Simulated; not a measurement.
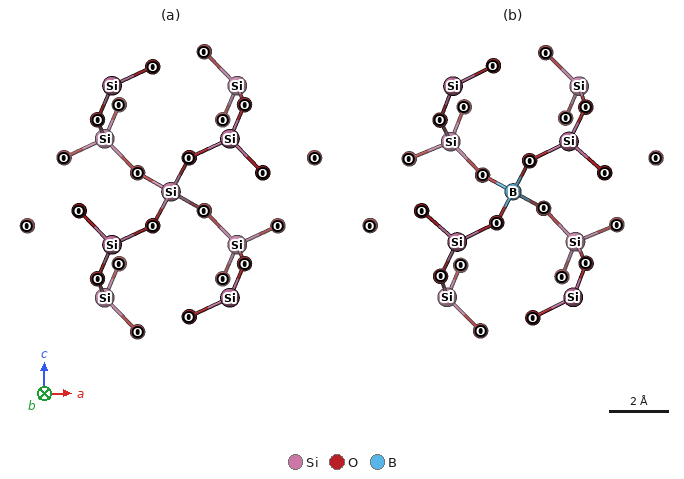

Left: perfect SiO2. Right: the same region with one point defect, after relaxing the atoms in a supercell of 72 sites. A ball-and-stick model of the atoms within 5.4 Å of one point, in a slice 4.2 Å thick across the line of sight, seen along the b axis.

The calculation used DFT, PBEsol, PAW, plane waves. Set-up: plane-wave cutoff 420 eV; k-point mesh 1 × 1 × 1; mesh shifted by (0.25, 0.25, 0.25); no spin polarisation. Fermi-Dirac smearing of 0.01 eV. A uniform background neutralises the charged cell. The axes drawn are those of the host's conventional cell.

> What kind of defect was made?

A silicon atom is replaced by boron.

The charge state of the cell is −1.

> What does the relaxation do around it?

In the host the Si atom has 4 O at 1.62 Å; the B atom ends with 4 O at 1.47 to 1.48 Å. Of the host's atoms, a silicon atom moves furthest from its site, by 0.17 Å.

Limits of the set-up: the cell is charged, on a uniform background, and energies carry no finite-size correction.

The PBEsol relaxation behind this (72 atoms in its input) took 7 s on one NVIDIA GB300 GPU, with 8 threads of Arm Neoverse V2. Command: `dft run in.yaml --threads 8 --pin off --max-ram 118750MiB --runs-dir r --events-out ev --progress --plain --backend cuda --devices 0,`. The machine was shared with other jobs. The program was a development build.
